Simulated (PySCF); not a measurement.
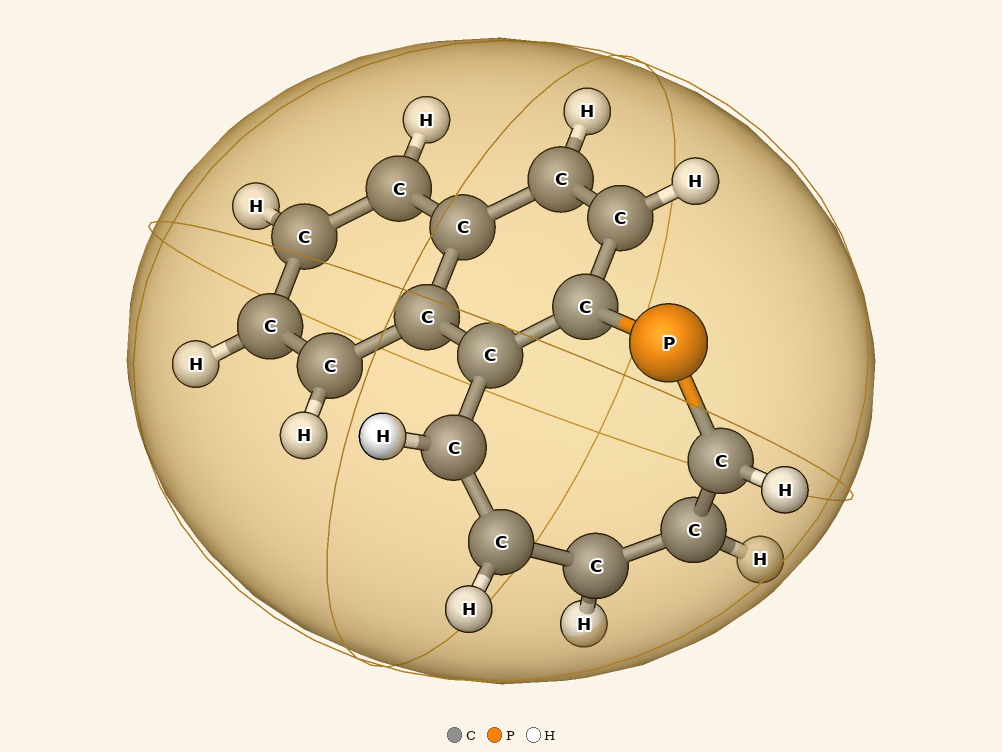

The ellipsoid shows the static dipole polarisability: its half-axes are proportional to the principal values. Computed geometry: GFN2-xTB optimisation. No frequency run is at hand to confirm it as a minimum. Level of theory: ωB97X-D/6-31G* (PySCF 2.14.0).

> How large and how anisotropic is the polarisability?

Principal values 101.9, 174.6, 236.4 bohr³; mean 171.0 bohr³ (25.33 Å³); anisotropy 116.7 bohr³, so the longest axis is 2.32 times the shortest.

The geometry is semi-empirical. Around P such bond lengths and angles can be off by a tenth of an ångström or more and by several degrees, and values that hang on the shape move with them.

Timing: the TDDFT wB97X-D/6-31G* run behind this (27 atoms in its input) took 1.8 min on one thread of Arm Neoverse N1, with a peak memory of 0.65 GiB. The host was shared, so the time is rough.
